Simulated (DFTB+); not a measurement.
**Geometry relaxation, with input and output: C2H8ClPSi (part 5 of 5)**

C2H8ClPSi; GFN1-xTB, R-SCC, dispersion built in (DFTB+ 25.1). The geometry comes from this level: GFN2-xTB.

Geometry of the input (Å):
```
C  -0.4887  -0.8124  1.7975
C  0.4781  -0.3155  0.7291
Si -0.3984  0.4425  -0.7869
P  1.1903  1.2958  -2.1312
Cl -1.5792  1.9761  -0.1928
H  -1.1213  -1.6051  1.4055
H  -1.1310  -0.0036  2.1374
H  0.0541  -1.2020  2.6563
H  1.1150  -1.1415  0.4086
H  1.1427  0.4320  1.1683
H  -1.2828  -0.5450  -1.4198
H  1.6587  0.0595  -2.5391
H  0.3624  1.4192  -3.2329
```

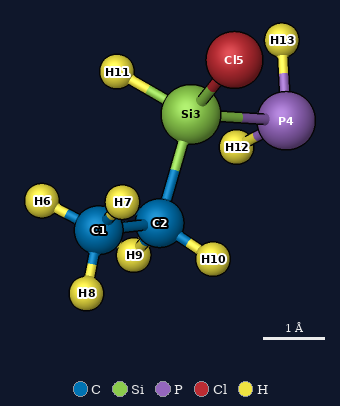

*The geometry at step 44 of the log (ball-and-stick view, seen at a tilt; atoms are numbered from 1 in the order of the input).*

### Trajectory as extended XYZ, continued
```
13
Properties=species:S:1:pos:R:3 step=42 energy=-472.56595
C    -0.4975   -0.8195    1.8072
C     0.4682   -0.3119    0.7126
Si   -0.3961    0.4801   -0.8230
P     1.1893    1.2920   -2.1465
Cl   -1.6059    1.9737   -0.1960
H    -1.1352   -1.6191    1.4222
H    -1.1413   -0.0112    2.1623
H     0.0660   -1.2081    2.6585
H     1.1216   -1.1521    0.4338
H     1.1484    0.4167    1.1821
H    -1.2819   -0.5396   -1.3718
H     1.6883    0.0567   -2.5685
H     0.3761    1.4423   -3.2729
13
Properties=species:S:1:pos:R:3 step=43 energy=-472.56659
C    -0.4981   -0.8201    1.8083
C     0.4674   -0.3115    0.7135
Si   -0.3957    0.4806   -0.8230
P     1.1891    1.2916   -2.1505
Cl   -1.6075    1.9732   -0.1977
H    -1.1362   -1.6199    1.4241
H    -1.1420   -0.0126    2.1650
H     0.0674   -1.2090    2.6579
H     1.1197   -1.1527    0.4347
H     1.1480    0.4159    1.1843
H    -1.2824   -0.5390   -1.3666
H     1.6900    0.0592   -2.5728
H     0.3803    1.4444   -3.2772
13
Properties=species:S:1:pos:R:3 step=44 energy=-472.56717
C    -0.4986   -0.8206    1.8094
C     0.4661   -0.3111    0.7146
Si   -0.3947    0.4804   -0.8219
P     1.1892    1.2918   -2.1543
Cl   -1.6088    1.9730   -0.1998
H    -1.1366   -1.6201    1.4263
H    -1.1423   -0.0146    2.1675
H     0.0684   -1.2098    2.6572
H     1.1174   -1.1530    0.4354
H     1.1474    0.4151    1.1868
H    -1.2836   -0.5393   -1.3618
H     1.6917    0.0617   -2.5774
H     0.3846    1.4465   -3.2820
13
Properties=species:S:1:pos:R:3 step=45 energy=-472.56761
C    -0.4989   -0.8211    1.8104
C     0.4646   -0.3106    0.7161
Si   -0.3932    0.4800   -0.8203
P     1.1893    1.2925   -2.1566
Cl   -1.6097    1.9731   -0.2020
H    -1.1367   -1.6200    1.4284
H    -1.1423   -0.0167    2.1700
H     0.0691   -1.2107    2.6565
H     1.1148   -1.1530    0.4356
H     1.1466    0.4143    1.1893
H    -1.2854   -0.5405   -1.3577
H     1.6932    0.0639   -2.5823
H     0.3884    1.4485   -3.2872
13
Properties=species:S:1:pos:R:3 step=46 energy=-472.56781
C    -0.4989   -0.8214    1.8114
C     0.4636   -0.3100    0.7178
Si   -0.3917    0.4796   -0.8192
P     1.1893    1.2936   -2.1575
Cl   -1.6100    1.9735   -0.2043
H    -1.1367   -1.6199    1.4300
H    -1.1423   -0.0184    2.1727
H     0.0697   -1.2117    2.6562
H     1.1121   -1.1527    0.4356
H     1.1458    0.4135    1.1917
H    -1.2873   -0.5422   -1.3542
H     1.6947    0.0657   -2.5875
H     0.3917    1.4504   -3.2926
```

### Summary

| quantity | value |
| --- | --- |
| outcome | converged |
| Mermin free energy | −17.366546 hartree |
| basis functions | 51 |
| largest force | 0.065 eV/Å |
| HOMO | −10.87 eV |
| LUMO | −5.33 eV |
| dipole moment | 1.92 D |
| hardware | 1 thread of Intel Xeon (Granite Rapids), 32 GiB of memory available, shared host |
| wall time | 0.6 s |
| peak memory | 0.072 GiB |

### Notes

Settings noted for this run: optimiser.
